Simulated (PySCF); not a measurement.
## Excited-state calculation, with input and output: C3H11PSi2

- system: C3H11PSi2
- method: TDA KT3/IGLO-II, vertical, gas phase, core orbitals frozen in the response (PySCF 2.14.0)

The run did not end well. The geometry comes from this level: GFN2-xTB.

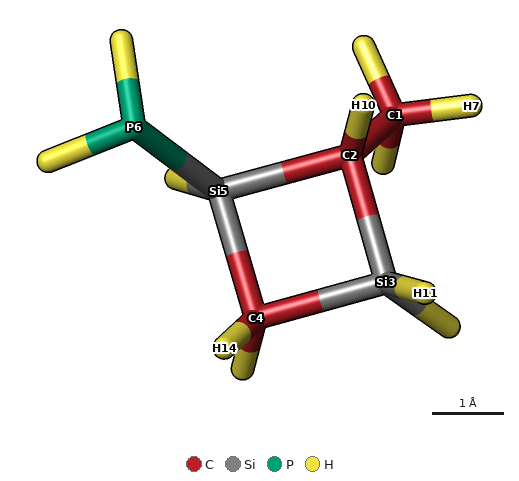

The input geometry (stick view, seen at a tilt; atoms are numbered from 1 in the order of the input). Bond lengths as drawn: C–C 1.52 Å, C–H 1.09 Å, C–Si 1.92 to 1.93 Å, H–P 1.38 Å, H–Si 1.46 to 1.47 Å and P–Si 2.24 Å.

### The input
```
{"job": {"kind": "uv", "xc": "KT3", "basis": "IGLO-II", "nstates": 1, "ntriplets": 5, "tda": true, "scf": {"guess": "1e", "max_cycle": 74}, "max_iter": 1}, "charge": 0, "multiplicity": 1}
C     -1.864056     1.075604     0.431262
C     -0.845684     0.291569    -0.385294
Si    -0.876952    -1.620534    -0.158818
C      0.918504    -1.514956     0.504523
Si     0.983066     0.382745     0.222267
P      2.367894     0.914776    -1.462577
H     -2.877980     0.863396     0.094066
H     -1.696466     2.148402     0.342806
H     -1.797341     0.809955     1.484090
H     -0.947797     0.588804    -1.431766
H     -1.029231    -2.378245    -1.399489
H     -1.848370    -2.069016     0.839830
H      1.026970    -1.817127     1.542018
H      1.647625    -2.084078    -0.065884
H      1.181908     1.173673     1.449772
H      2.154928     2.277289    -1.352136
H      3.495985     0.969772    -0.664580
```

The first line tells a small driver script what to run in PySCF; the rest is the geometry in Å.

Run on 1 CPU thread, shared host.

Launch command:
```bash
OMP_NUM_THREADS=1 python <driver script> task.json out
```

### Log
```
final grid: 128496 points
cycle   1  E = -533.4383829172  dE =  2.344e+02  |g| = 2.766e+01  |ddm| = 1.647e+02
cycle   2  E = -697.8115125579  dE = -1.644e+02  |g| = 4.572e+01  |ddm| = 1.644e+02
cycle   3  E = -866.1062174615  dE = -1.683e+02  |g| = 3.111e+01  |ddm| = 1.975e+01
cycle   4  E = -938.3294742225  dE = -7.222e+01  |g| = 2.232e+01  |ddm| = 1.369e+01
cycle   5  E = -986.1125400610  dE = -4.778e+01  |g| = 1.385e+01  |ddm| = 1.757e+01
cycle   6  E = -930.1178742393  dE =  5.599e+01  |g| = 1.621e+01  |ddm| = 3.074e+01
cycle   7  E = -1022.0387650750  dE = -9.192e+01  |g| = 7.720e+00  |ddm| = 3.278e+01
cycle   8  E = -993.9627062634  dE =  2.808e+01  |g| = 9.024e+00  |ddm| = 2.194e+01
cycle   9  E = -1047.7483082104  dE = -5.379e+01  |g| = 2.272e+00  |ddm| = 1.491e+01
cycle  10  E = -1038.3930630308  dE =  9.355e+00  |g| = 4.242e+00  |ddm| = 1.343e+01
cycle  11  E = -1050.1408521166  dE = -1.175e+01  |g| = 9.971e-01  |ddm| = 1.050e+01
cycle  12  E = -1050.3863590020  dE = -2.455e-01  |g| = 4.714e-01  |ddm| = 1.495e+00
cycle  13  E = -1050.4490264817  dE = -6.267e-02  |g| = 2.333e-01  |ddm| = 7.360e-01
cycle  14  E = -1050.4633731322  dE = -1.435e-02  |g| = 8.709e-02  |ddm| = 2.930e-01
cycle  15  E = -1050.4653133586  dE = -1.940e-03  |g| = 3.264e-02  |ddm| = 1.180e-01
cycle  16  E = -1050.4655505944  dE = -2.372e-04  |g| = 1.566e-02  |ddm| = 4.775e-02
cycle  17  E = -1050.4656209097  dE = -7.032e-05  |g| = 2.870e-03  |ddm| = 1.780e-02
cycle  18  E = -1050.4656234049  dE = -2.495e-06  |g| = 1.136e-03  |ddm| = 5.814e-03
cycle  19  E = -1050.4656237944  dE = -3.895e-07  |g| = 2.017e-04  |ddm| = 1.647e-03
cycle  20  E = -1050.4656238039  dE = -9.574e-09  |g| = 7.284e-05  |ddm| = 2.834e-04
cycle  21  E = -1050.4656238049  dE = -9.504e-10  |g| = 3.919e-05  |ddm| = 1.097e-04
cycle  22  E = -1050.4656238054  dE = -5.271e-10  |g| = 7.770e-06  |ddm| = 5.883e-05
converged SCF energy = -1050.4656238054

Static polarisability (au): isotropic 108.924, principal 92.629 102.111 132.031

Singlet excitations
state   eV       nm        f      main configurations
  1   5.4312    228.3   0.00559   H->L 0.97

Triplet excitations (Tamm-Dancoff, eV): 5.1921 5.4186 5.4704 5.7676 5.8041
```

### Outcome

```csv
quantity,value
outcome,not converged
total energy,−1050.465624 hartree
HOMO,−6.26 eV
LUMO,−0.89 eV
dipole moment,0.65 D
mean polarisability,108.92 a.u.
lowest singlet excitation,5.43 eV
wall time,86 s
peak memory,0.74 GiB
```

### What went wrong

Some settings of this run were drawn to be unusual or wrong. The run did not converge. At least one of its steps failed, so the values that rest on that step are not results. Checks after the run noted: response equations did not converge.

Hardware: one thread of Arm Neoverse N1. The machine was shared with other jobs.
